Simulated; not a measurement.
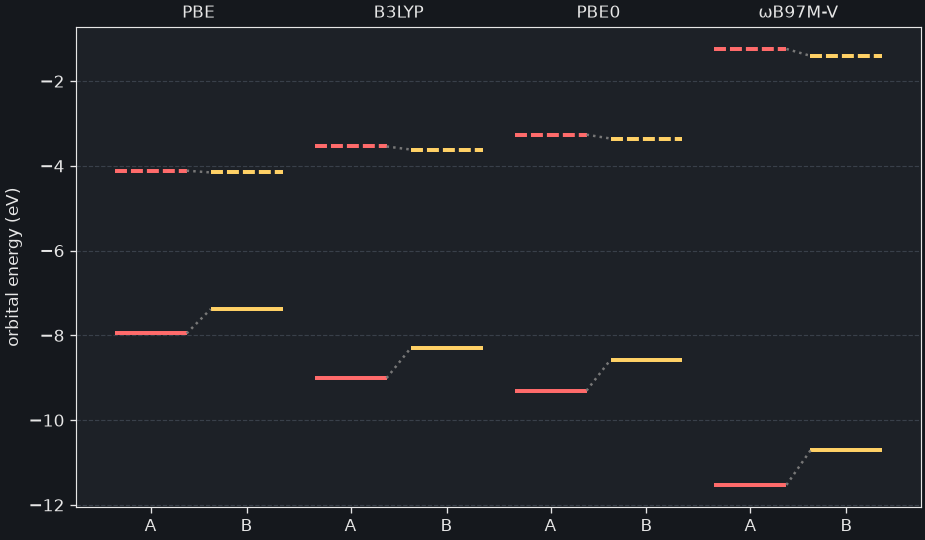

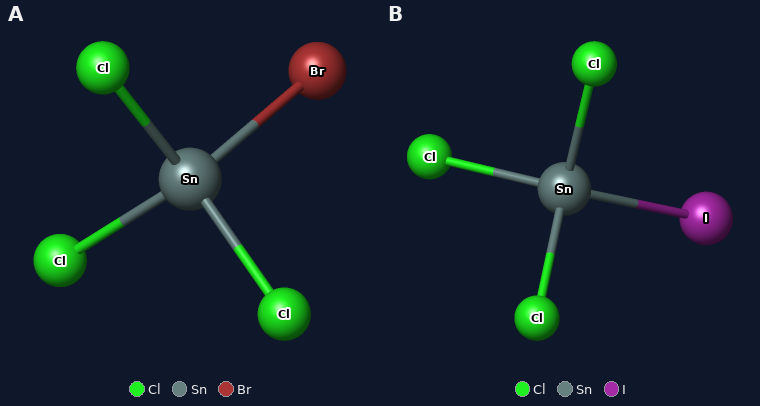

One change: A, SnBrCl₃ (SMILES [Cl][Sn]([Cl])([Cl])[Br]), becomes B, SnICl₃ (SMILES [Cl][Sn]([Cl])([Cl])[I]). Br on Sn is replaced by I. HOMO (solid) and LUMO (dashed) computed in def2-TZVPP at PBE0-D4/def2-TZVP geometries, both minima by their frequencies, gas phase.

What does the change do to HOMO and LUMO?

Answer. PBE: the HOMO rises by 0.57 eV, the LUMO falls by 0.04 eV, and the separation goes from 3.84 to 3.23 eV. B3LYP: the HOMO rises by 0.71 eV, the LUMO falls by 0.07 eV, and the separation goes from 5.47 to 4.69 eV. PBE0: the HOMO rises by 0.73 eV, the LUMO falls by 0.09 eV, and the separation goes from 6.04 to 5.22 eV. ωB97M-V: the HOMO rises by 0.82 eV, the LUMO falls by 0.16 eV, and the separation goes from 10.29 to 9.31 eV.

Do the functionals agree on the effect?

Answer. They agree on the direction for both levels; the HOMO shift lies between 0.57 and 0.82 eV and the LUMO shift between −0.16 and −0.04 eV, while the separations themselves differ by up to 6.4 eV between functionals.

Known limits of this run: core potentials past krypton; spin-orbit coupling is left out, and with Sn and I it can shift these values.
